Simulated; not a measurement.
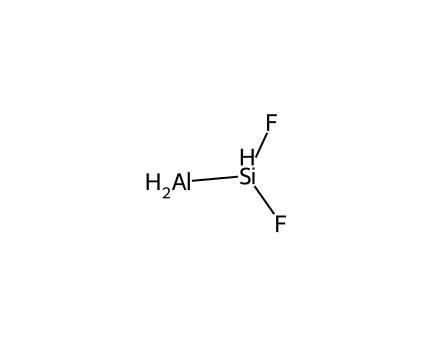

The picture comes from a calculation with the program.

Transcribe the drawing into SMILES.

Answer. F[SiH](F)[AlH2]

Give the formula, hydrogens included.

Answer. AlF2H3Si.

An optimisation with PBE0-D4/def2-TZVP gave a structure of which point group?

Answer. Cs.

The PBE0-D4/def2-TZVP relaxation behind this (7 atoms in its input) needed 96 s (wall time) on 2 threads of Arm Neoverse V2. The host was shared, so the time is rough. The program was a development build.
